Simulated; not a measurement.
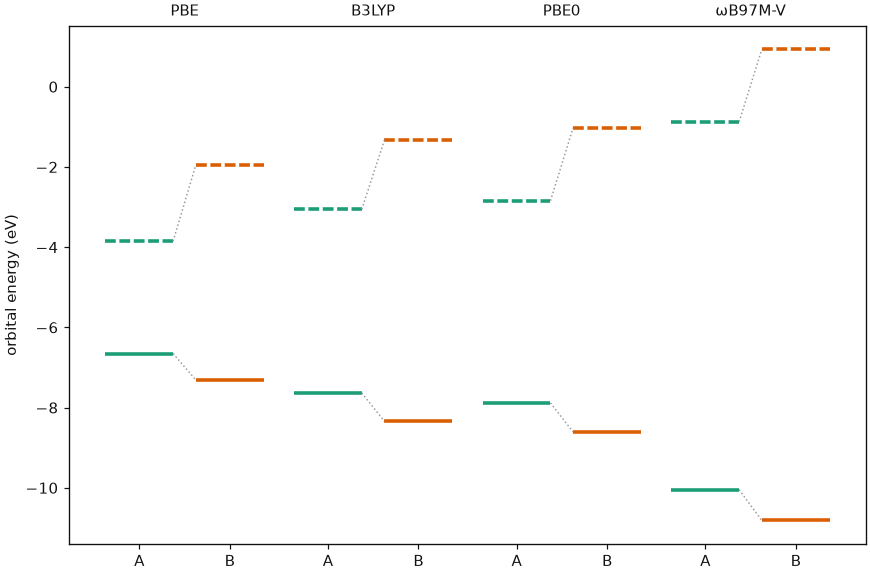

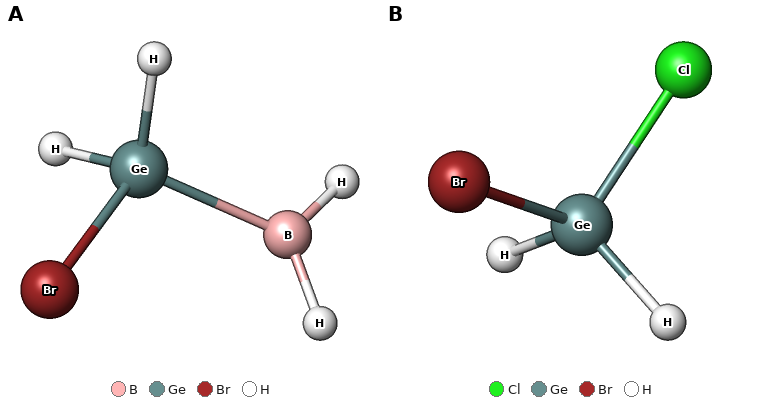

One change: A, BGeH₄Br (SMILES [BH2][GeH2][Br]), becomes B, GeH₂BrCl (SMILES [Cl][GeH2][Br]). BH₂ on Ge is replaced by Cl. HOMO (solid) and LUMO (dashed) computed in def2-TZVPP at PBE0-D4/def2-TZVP geometries, both minima by their frequencies, gas phase. Empty levels above zero depend strongly on the basis.

What does the change do to HOMO and LUMO?

PBE: the HOMO falls by 0.66 eV, the LUMO rises by 1.89 eV, and the separation goes from 2.80 to 5.35 eV. B3LYP: the HOMO falls by 0.71 eV, the LUMO rises by 1.73 eV, and the separation goes from 4.58 to 7.01 eV. PBE0: the HOMO falls by 0.73 eV, the LUMO rises by 1.82 eV, and the separation goes from 5.04 to 7.58 eV. ωB97M-V: the HOMO falls by 0.77 eV, the LUMO rises by 1.80 eV, and the separation goes from 9.17 to 11.74 eV.

Do the functionals agree on the effect?

They agree on the direction for both levels; the HOMO shift lies between −0.77 and −0.66 eV and the LUMO shift between 1.73 and 1.89 eV, while the separations themselves differ by up to 6.4 eV between functionals.
